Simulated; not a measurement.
# Structure of SnSe

SnSe (space group P6₃/mmc, No. 194), a = 4.050 Å and c = 7.483 Å. Cell and atoms were relaxed with PBEsol.

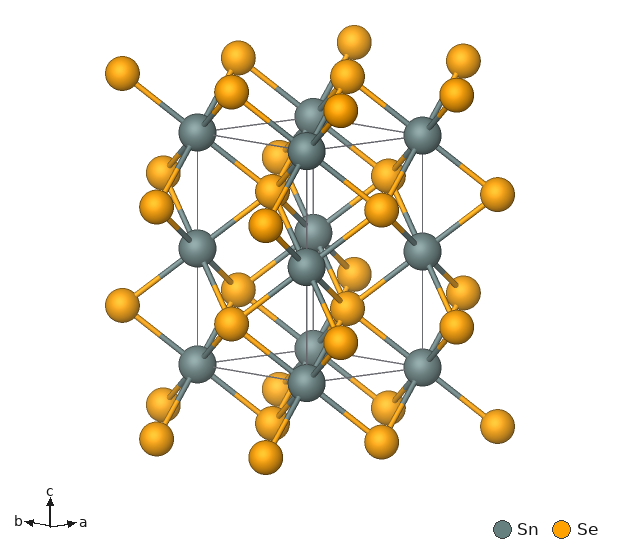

The frame is the conventional cell. Atoms beyond the cell are drawn where they complete the neighbours of those inside.

## Exercises

1. How many Se atoms surround each Sn, and how are they arranged?
2. And seen from Se: to which atoms is it bound?
3. Which formula do these two numbers give?

## Answers

1. Six Se, at the corners of an octahedron, 2.99 Å away.
2. To six Sn.
3. Each Sn has 6 bonds to Se and each Se has 6 to Sn, so there is 6/6 = 1 Se for each Sn: SnSe.

The structure was constructed for the calculation and doesn't come from an experiment.

The run (cell relaxation, PBEsol, SnSe, 4 atoms, k-mesh 12×12×6, cutoff 420 eV) took 12 s on 4 threads of Arm Neoverse V2, shared host.
